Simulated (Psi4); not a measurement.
# doublet [C4H8]+: levels of theory compared

Wanted: a comparison of 6 runs (UHF/STO-3G, U-revPBE/6-31G*, UB3LYP/6-31G*, UBLYP/6-31G*, UHSE06/6-31G*, UTPSSh/6-31G*) of doublet [C4H8]+. 

The results are computed with Psi4 1.11.

2 further runs of the same task are left out: 2 set aside as unsound or not needed. Runs told in other sessions of the task aren't counted.

## 1. Starting point

[C4H8]+ has 12 atoms, charge +1, and is taken as a doublet. As SMILES of the parent species, `C/C=C\C`. The coordinates come from a PBE0-D4/def2-TZVP relaxation. That shape belongs to the parent species and isn't relaxed for this state.

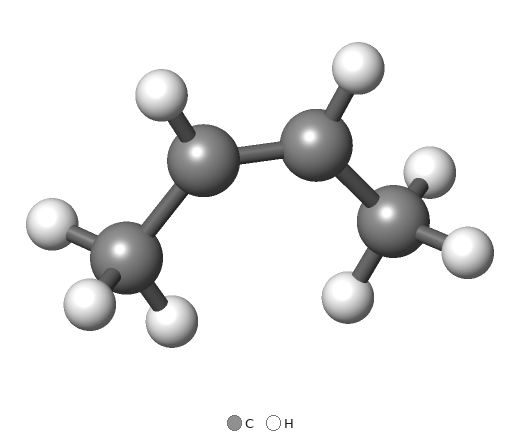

Viewed from a chosen angle; carbon grey, hydrogen white.

## 2. Energy and forces at UHF/STO-3G (run 1)

The input, input.in:

```
memory 2200 mb

molecule {
  1 2
  C
  C 1 R2
  C 2 R3 1 A3
  C 3 R4 2 A4 1 D4
  H 1 R5 2 A5 3 D5
  H 1 R6 5 A6 2 D6
  H 1 R7 6 A7 5 D7
  H 2 R8 3 A8 4 D8
  H 3 R9 2 A9 8 D9
  H 4 R10 3 A10 9 D10
  H 4 R11 10 A11 3 D11
  H 4 R12 11 A12 10 D12

  R2 = 1.491
  R3 = 1.330213
  A3 = 127.60258
  R4 = 1.490997
  A4 = 127.60539
  D4 = -0.00738
  R5 = 1.094813
  A5 = 110.72591
  D5 = 120.93134
  R6 = 1.094802
  A6 = 106.49782
  D6 = -120.44337
  R7 = 1.089991
  A7 = 107.84562
  D7 = 115.54079
  R8 = 1.08789
  A8 = 117.15469
  D8 = 179.97503
  R9 = 1.087896
  A9 = 117.15483
  D9 = 0.01512
  R10 = 1.094844
  A10 = 110.72179
  D10 = 58.95543
  R11 = 1.090038
  A11 = 107.84637
  D11 = -124.01366
  R12 = 1.094829
  A12 = 107.8486
  D12 = 114.65285
  symmetry c1
  no_reorient
  no_com
}

set basis STO-3G
set reference uhf
set puream true
set e_convergence 1e-09
set d_convergence 1e-08
set scf_type pk
set maxiter 100

energy_value, wavefunction = gradient('hf', return_wfn=True)
oeprop(wavefunction, 'DIPOLE', 'LOWDIN_CHARGES', 'QUADRUPOLE')
print_variables()
```

Started as:

```sh
$ psi4 input.in input.out -n 1
```

input.out:

```text
[...]
  Running in c1 symmetry.
[...]
  Nuclear repulsion =  117.996742388638680
[...]
  Multiplicity = 2
[...]
  Nalpha       = 16
  Nbeta        = 15
[...]
    Number of basis functions: 28
[...]
   @UHF iter   1:  -153.94183962974816   -3.22108e+00   9.20887e-03 ADIIS/DIIS
[...]
   @UHF iter  13:  -153.99455982742032   -4.83169e-13   3.38199e-09 DIIS
[...]
   @S^2 Observed:                7.549810758E-01
[...]
  @UHF Final Energy:  -153.99455982742032
   => Energetics <=
    Nuclear Repulsion Energy =            117.9967423886386797
    One-Electron Energy =                -432.3958922329422307
    Two-Electron Energy =                 160.4045900168832475
    Total Energy =                       -153.9945598274203178
  UHF NO Occupations:
  HONO-2 :   14  A 1.9994331
  HONO-1 :   15  A 1.9992848
  HONO-0 :   16  A 1.0000000
  LUNO+0 :   17  A 0.0007152
  LUNO+1 :   18  A 0.0005669
[...]
 Multipole Moments:
 ------------------------------------------------------------------------------------
     Multipole            Electronic (a.u.)      Nuclear  (a.u.)        Total (a.u.)
 ------------------------------------------------------------------------------------
 L = 1.  Multiply by 2.5417464519 to convert [e a0] to [Debye]
 Dipole X            :          0.0006619           -0.0010805           -0.0004186
 Dipole Y            :          1.5040008           -1.1084083            0.3955924
 Dipole Z            :          1.9527173           -1.4390428            0.5136745
 Magnitude           :                                                    0.6483479
 L = 2.  Multiply by 1.3450342976 to convert [e a0^2] to [Debye ang]
 Quadrupole XX       :        -27.7437587           10.9920135          -16.7517451
 Quadrupole XY       :         -0.0064672            0.0064413           -0.0000259
[...]
```

Wall time 2.5 s (1 thread of Intel Xeon Platinum 8259CL at 2.50GHz (Skylake/Cascade Lake), shared host); peak memory 0.19 GiB.

## 3. Energy and gradient at U-revPBE/6-31G(d) (spherical functions) (run 2)

The input, job.py:

```python
import psi4

psi4.set_memory(2200000000)
psi4.set_num_threads(1)
psi4.set_output_file('run.log', False)

molecule = psi4.geometry("""
1 2
C     -1.021990     1.259800    -0.102080
C     -0.674530     0.097590     0.764880
C      0.275700    -0.810920     0.562050
C      1.227960    -0.891580    -0.582400
H     -2.064420     1.199680    -0.431230
H     -0.924520     2.199130     0.451770
H     -0.394570     1.329310    -0.990670
H     -1.277230    -0.006670     1.664540
H      0.382190    -1.593540     1.310170
H      1.119850    -1.844880    -1.109860
H      1.088360    -0.090460    -1.308280
H      2.263210    -0.847470    -0.228900
symmetry c1
""")

options = {'basis': '6-31G*', 'reference': 'uks', 'puream': True, 'e_convergence': 1e-09, 'd_convergence': 1e-08, 'scf_type': 'pk', 'dft_radial_points': 99, 'dft_spherical_points': 590, 'maxiter': 100}
psi4.set_options(options)

e, wfn = psi4.gradient("revpbe", return_wfn=True)
psi4.oeprop(wfn, "LOWDIN_CHARGES", "DIPOLE", "MAYER_INDICES", title="REVPBE")
print('gradient / Eh bohr^-1')
print(e.np.round(6))
print(f'energy = {wfn.energy():.10f} Eh')
for k, v in sorted(psi4.core.scalar_variables().items()):
    print(f'{k:45s} {v:18.10f}')
```

Started as:

```sh
$ python job.py
```

run.log:

```text
[...]
  Running in c1 symmetry.
[...]
  Nuclear repulsion =  117.996749127981772
[...]
  Multiplicity = 2
[...]
  Nalpha       = 16
  Nbeta        = 15
[...]
    Number of basis functions: 72
[...]
   @UKS iter   1:  -156.56568492469032   -3.39651e-04   1.00136e-02 ADIIS/DIIS
[...]
   @UKS iter  12:  -156.84180307279303   -2.87059e-12   5.79729e-09 DIIS
[...]
   @S^2 Observed:                7.519755994E-01
[...]
  @UKS Final Energy:  -156.84180307279303
   => Energetics <=
    Nuclear Repulsion Energy =            117.9967491279817722
    One-Electron Energy =                -435.4064450992069624
    Two-Electron Energy =                 184.9151253574178213
    DFT Exchange-Correlation Energy =     -24.3472324589856726
    Empirical Dispersion Energy =           0.0000000000000000
    VV10 Nonlocal Energy =                  0.0000000000000000
    Total Energy =                       -156.8418030727930272
  UHF NO Occupations:
  HONO-2 :   14  A 1.9997373
  HONO-1 :   15  A 1.9997338
[...]
 Multipole Moments:
 ------------------------------------------------------------------------------------
     Multipole            Electronic (a.u.)      Nuclear  (a.u.)        Total (a.u.)
 ------------------------------------------------------------------------------------
 L = 1.  Multiply by 2.5417464519 to convert [e a0] to [Debye]
 Dipole X            :         -0.5299676            0.4644041           -0.0655635
 Dipole Y            :         -0.9478957            0.8309975           -0.1168982
 Dipole Z            :          1.7633256           -1.5469917            0.2163339
 Magnitude           :                                                    0.2544879
[...]
```

Standard output:

```text
gradient / Eh bohr^-1
[[-1.8412e-02  1.9117e-02  1.9860e-03]
 [ 7.3502e-02 -7.9453e-02 -5.2550e-03]
 [-8.0166e-02  6.7513e-02  2.7556e-02]
 [ 1.9509e-02 -1.7064e-02 -6.0360e-03]
 [ 1.3048e-02 -9.2100e-04 -1.9660e-03]
 [ 4.0210e-03 -8.8330e-03 -8.9730e-03]
 [-3.0380e-03 -1.2370e-03  5.3730e-03]
 [ 5.0370e-03  4.0900e-04 -6.9980e-03]
 [-1.2360e-03  6.3890e-03 -5.6670e-03]
 [-1.6180e-03  1.3056e-02  1.1250e-03]
 [ 9.0000e-06 -4.1510e-03  4.6910e-03]
 [-1.0658e-02  5.1750e-03 -5.8340e-03]]
energy = -156.8418030728 Eh
CURRENT ENERGY                                   -156.8418030728
CURRENT REFERENCE ENERGY                         -156.8418030728
DD SOLVATION ENERGY                                 0.0000000000
DFT FUNCTIONAL TOTAL ENERGY                      -156.8418030728
DFT TOTAL ENERGY                                 -156.8418030728
DFT VV10 ENERGY                                     0.0000000000
DFT XC ENERGY                                     -24.3472324590
GRID ELECTRONS ALPHA                               16.0000010060
GRID ELECTRONS BETA                                15.0000010430
GRID ELECTRONS TOTAL                               31.0000020490
NUCLEAR REPULSION ENERGY                          117.9967491280
ONE-ELECTRON ENERGY                              -435.4064450992
PCM POLARIZATION ENERGY                             0.0000000000
PE ENERGY                                           0.0000000000
SCF ITERATION ENERGY                             -156.8418030728
SCF ITERATIONS                                     12.0000000000
SCF TOTAL ENERGY                                 -156.8418030728
TWO-ELECTRON ENERGY                               184.9151253574
XC GRID RADIAL POINTS                              99.0000000000
XC GRID SPHERICAL POINTS                          590.0000000000
XC GRID TOTAL POINTS                           655363.0000000000
```

Wall time 46 s (1 thread of Intel Xeon Platinum 8259CL at 2.50GHz (Skylake/Cascade Lake), shared host); peak memory 1.5 GiB.

## 4. Energy and forces at UB3LYP/6-31G(d) (spherical functions) (run 3)

The input, job.dat:

```
memory 2.2 GB

molecule {
  1 2
  C     -1.021990     1.259800    -0.102080
  C     -0.674530     0.097590     0.764880
  C      0.275700    -0.810920     0.562050
  C      1.227960    -0.891580    -0.582400
  H     -2.064420     1.199680    -0.431230
  H     -0.924520     2.199130     0.451770
  H     -0.394570     1.329310    -0.990670
  H     -1.277230    -0.006670     1.664540
  H      0.382190    -1.593540     1.310170
  H      1.119850    -1.844880    -1.109860
  H      1.088360    -0.090460    -1.308280
  H      2.263210    -0.847470    -0.228900
  symmetry c1
}

set basis 6-31G*
set reference uks
set puream true
set e_convergence 1e-09
set d_convergence 1e-08
set scf_type pk
set dft_radial_points 99
set dft_spherical_points 590
set maxiter 100

result, w = gradient('b3lyp', return_wfn=True)
print_variables()
```

Started as:

```sh
$ psi4 -i job.dat -o job.out -n 1
```

job.out:

```text
[...]
  Running in c1 symmetry.
[...]
  Nuclear repulsion =  117.996749127981772
[...]
  Multiplicity = 2
[...]
  Nalpha       = 16
  Nbeta        = 15
[...]
    Number of basis functions: 72
[...]
   @UKS iter   1:  -156.68874695029965   -1.35402e-01   8.65919e-03 ADIIS/DIIS
[...]
   @UKS iter  11:  -156.89294710672016   -5.28644e-12   6.66526e-09 DIIS
[...]
   @S^2 Observed:                7.518068735E-01
[...]
  @UKS Final Energy:  -156.89294710672016
   => Energetics <=
    Nuclear Repulsion Energy =            117.9967491279817722
    One-Electron Energy =                -435.3585907839479319
    Two-Electron Energy =                 180.2140563793584533
    DFT Exchange-Correlation Energy =     -19.7451618301124725
    Empirical Dispersion Energy =           0.0000000000000000
    VV10 Nonlocal Energy =                  0.0000000000000000
    Total Energy =                       -156.8929471067201575
  UHF NO Occupations:
  HONO-2 :   14  A 1.9997905
  HONO-1 :   15  A 1.9997676
[...]
 Multipole Moments:
 ------------------------------------------------------------------------------------
     Multipole            Electronic (a.u.)      Nuclear  (a.u.)        Total (a.u.)
 ------------------------------------------------------------------------------------
 L = 1.  Multiply by 2.5417464519 to convert [e a0] to [Debye]
 Dipole X            :         -0.5509848            0.4644041           -0.0865807
 Dipole Y            :         -0.9854999            0.8309975           -0.1545024
 Dipole Z            :          1.8333148           -1.5469917            0.2863231
 Magnitude           :                                                    0.3366722
[...]
```

It took 45 s on 1 thread of Intel Xeon Platinum 8259CL at 2.50GHz (Skylake/Cascade Lake), shared host; peak memory 1.5 GiB.

Runs 4 to 5 aren't shown in full; the table further down has their settings and results.

## 5. A single-point energy at UTPSSh/6-31G(d) (spherical functions) (run 6)

The input, c4h8.in:

```
memory 2200 mb

molecule m {
  1 2
  C     -1.021990     1.259800    -0.102080
  C     -0.674530     0.097590     0.764880
  C      0.275700    -0.810920     0.562050
  C      1.227960    -0.891580    -0.582400
  H     -2.064420     1.199680    -0.431230
  H     -0.924520     2.199130     0.451770
  H     -0.394570     1.329310    -0.990670
  H     -1.277230    -0.006670     1.664540
  H      0.382190    -1.593540     1.310170
  H      1.119850    -1.844880    -1.109860
  H      1.088360    -0.090460    -1.308280
  H      2.263210    -0.847470    -0.228900
  symmetry c1
}

set globals {
  reference            uks
  puream               true
  e_convergence        1e-09
  d_convergence        1e-08
  scf_type             pk
  dft_radial_points    99
  dft_spherical_points 590
  maxiter              100
}

E, wfn = energy('tpssh/6-31G*', return_wfn=True)
oeprop(wfn, 'QUADRUPOLE', 'MAYER_INDICES', 'LOWDIN_CHARGES', title='TPSSH')
print_variables()
```

Started as:

```sh
$ psi4 c4h8.in c4h8.out -n 1
```

c4h8.out:

```text
[...]
  Running in c1 symmetry.
[...]
  Nuclear repulsion =  117.996749127981772
[...]
  Multiplicity = 2
[...]
  Nalpha       = 16
  Nbeta        = 15
[...]
    Number of basis functions: 72
[...]
   @UKS iter   1:  -156.70745526331461   -1.29211e-01   8.57518e-03 ADIIS/DIIS
[...]
   @UKS iter  13:  -156.90733789455766   -5.96856e-13   2.01024e-09 DIIS
[...]
   @S^2 Observed:                7.526789988E-01
[...]
    Orbital Energies [Eh]
    ---------------------
    Alpha Occupied:
       1A    -10.413730     2A    -10.413009     3A    -10.329908
       4A    -10.329889     5A     -1.058662     6A     -0.940014
       7A     -0.883479     8A     -0.753855     9A     -0.715736
      10A     -0.641742    11A     -0.639542    12A     -0.608031
      13A     -0.590125    14A     -0.579325    15A     -0.552303
      16A     -0.514866
    Alpha Virtual:
      17A     -0.265893    18A     -0.102927    19A     -0.079180
      20A     -0.042792    21A     -0.028723    22A     -0.028424
      23A     -0.020807    24A     -0.015055    25A     -0.005782
[...]
  @UKS Final Energy:  -156.90733789455766
   => Energetics <=
    Nuclear Repulsion Energy =            117.9967491279817722
    One-Electron Energy =                -435.3405835560125752
    Two-Electron Energy =                 182.5349756334419453
    DFT Exchange-Correlation Energy =     -22.0984790999688023
    Empirical Dispersion Energy =           0.0000000000000000
    VV10 Nonlocal Energy =                  0.0000000000000000
    Total Energy =                       -156.9073378945576565
  UHF NO Occupations:
  HONO-2 :   14  A 1.9996949
  HONO-1 :   15  A 1.9996622
[...]
```

It took 2.1 min on 1 thread of Intel Xeon Platinum 8259CL at 2.50GHz (Skylake/Cascade Lake), shared host; peak memory 1.3 GiB.

## 6. All runs side by side

```csv
run,level,integration grid,task,energy (Eh),HOMO energy (eV),LUMO energy (eV),⟨S²⟩,wall time
1,UHF/STO-3G,–,gradient,-153.994560,-17.48,-5.48,0.755,2.5 s
2,U-revPBE/6-31G* (spherical functions),99 radial × 590 angular,gradient,-156.841803,-13.29,-12.09,0.752,46 s
3,UB3LYP/6-31G* (spherical functions),99 radial × 590 angular,gradient,-156.892947,-14.35,-11.46,0.752,45 s
4,UBLYP/6-31G* (spherical functions),99 radial × 590 angular,gradient,-156.794108,-13.10,-12.05,0.752,41 s
5,UHSE06/6-31G* (spherical functions),99 radial × 590 angular,gradient,-156.702399,-14.28,-11.54,0.752,1.7 min
6,UTPSSh/6-31G* (spherical functions),99 radial × 590 angular,energy,-156.907338,-14.01,-11.67,0.753,2.1 min
```

## 7. Summary of results

```
                                 quantity          value
                      run 6: total energy  -156.90734 Eh
run 6: HOMO energy (highest over α and β)      -14.01 eV
 run 6: LUMO energy (lowest over α and β)      -11.67 eV
                              run 6: ⟨S²⟩          0.753
```

In words: Totals of different functionals can't be ranked against each other. In run 1 the basis is minimal, so the values are rough. All runs together took 6.1 min, the longest 2.1 min.
